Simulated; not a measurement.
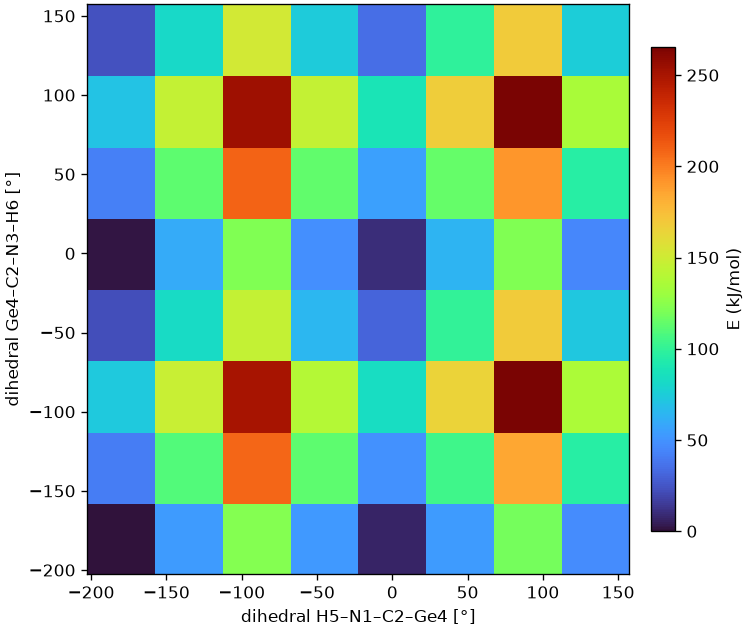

Energy landscape of CH6GeN2, SMILES N=[C](N)[GeH3]. The first coordinate is: dihedral H5–N1–C2–Ge4; the second: dihedral Ge4–C2–N3–H6. Nothing is relaxed (all other coordinates rigid). Grid: 8 × 8 points. Points are written as (first, second). Energies: kJ/mol, counted from the lowest grid point. Energies and slopes of some neighbouring points disagree (a jump in structure or state, or too coarse a mesh). The dihedral twists a double bond; near 90° a spin-restricted reference is unreliable. Method: RKS PBE-D4/def2-SVP.

The picture shows one coloured cell a grid point. 

### Summarise what can be read from the map.

The lowest grid point is at (−180°, −180°). Some other grid points that lie below all their computed neighbours, which need not make them true minima: (−180°, 0°) (1.9 kJ/mol higher); (0°, −180°) (7 kJ/mol higher); (0°, 0°) (10 kJ/mol higher). The highest grid point, (90°, 90°), lies 266 kJ/mol above the lowest.

The values on the grid:

```tsv
dihedral Ge4–C2–N3–H6 ↓, dihedral H5–N1–C2–Ge4 →	−180	−135	−90	−45	0	45	90	135
135	23	81	152	74	35	99	169	75
90	70	146	253	145	88	168	266	135
45	42	112	209	114	56	115	191	96
0	2	59	122	49	10	64	122	45
−45	22	83	146	64	30	100	168	72
−90	73	147	250	140	84	164	265	136
−135	41	109	208	112	49	104	186	96
−180	0	53	123	53	7	54	118	47
```

The input of one point:

```yaml
crystal:
  periodic: [false, false, false]
  atoms:
    - { symbol: "N", position_ang: [-1.473439, 0.908717, -0.126975] }
    - { symbol: C, position_ang: [-0.265306, 0.460374, -0.118387] }
    - { symbol: "N", position_ang: [0.901988, 1.140979, -0.385631] }
    - { symbol: Ge, position_ang: [-0.089736, -1.432952, 0.453322] }
    - { symbol: H, position_ang: [-1.50934, 1.901648, -0.432906] }
    - { symbol: H, position_ang: [0.858298, 2.11934, -0.683417] }
    - { symbol: H, position_ang: [1.749834, 0.63089, -0.630273] }
    - { symbol: H, position_ang: [-1.043329, -2.307197, -0.391543] }
    - { symbol: H, position_ang: [-0.453759, -1.54629, 1.952787] }
    - { symbol: H, position_ang: [1.376237, -1.92692, 0.253332] }
basis:
  gaussian: { orbitals: def2-SVP }
hamiltonian:
  xc: pbe
  dispersion: d4
output:
  forces: true
```

Each point was launched as `dft run input.yaml --threads 1 --pin off --max-ram 2560MiB --backend cpu --events-out ev --progress --plain --runs-dir out`. Time for the 64 points that were run: 12 min on 1 thread of Arm Neoverse V2 (shared host).
